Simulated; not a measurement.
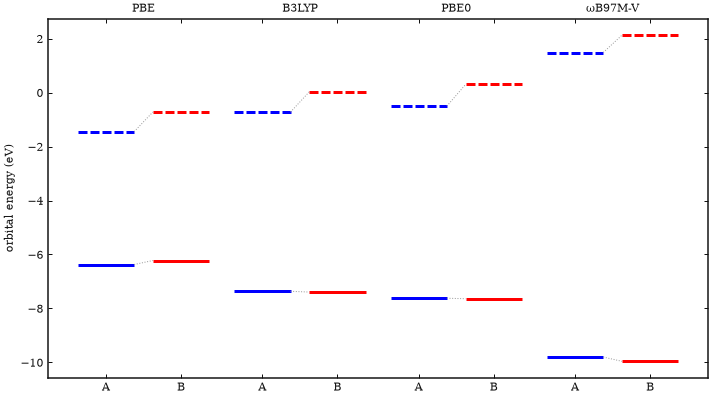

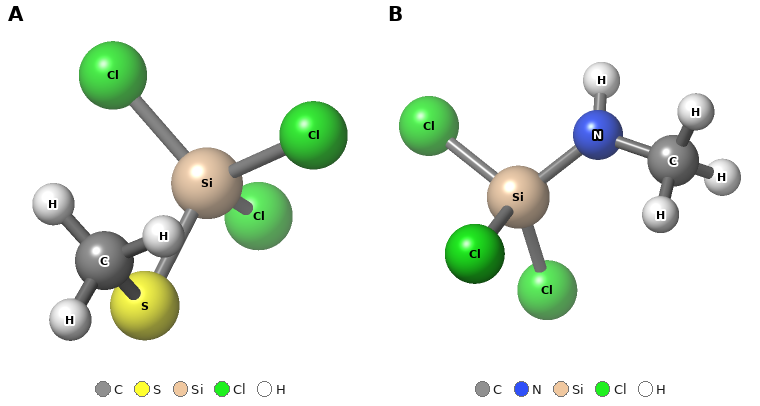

One change: A, CH₃Cl₃SSi (SMILES CS[Si](Cl)(Cl)Cl), becomes B, CH₄Cl₃NSi (SMILES CN[Si](Cl)(Cl)Cl). CH₃S (bound through S) on Si is replaced by CH₄N (bound through N). HOMO (solid) and LUMO (dashed) computed in def2-TZVPP at PBE0-D4/def2-TZVP geometries, both minima by their frequencies, gas phase. Empty levels above zero depend strongly on the basis.

Q: What does the change do to HOMO and LUMO?

A: PBE: the HOMO rises by 0.15 eV, the LUMO rises by 0.73 eV, and the separation goes from 4.92 to 5.51 eV. B3LYP: the HOMO falls by 0.03 eV, the LUMO rises by 0.75 eV, and the separation goes from 6.64 to 7.42 eV. PBE0: the HOMO falls by 0.02 eV, the LUMO rises by 0.80 eV, and the separation goes from 7.12 to 7.95 eV. ωB97M-V: the HOMO falls by 0.16 eV, the LUMO rises by 0.64 eV, and the separation goes from 11.29 to 12.09 eV.

Q: Do the functionals agree on the effect?

A: Not on every direction; the HOMO shift lies between −0.16 and 0.15 eV and the LUMO shift between 0.64 and 0.80 eV, while the separations themselves differ by up to 6.6 eV between functionals.
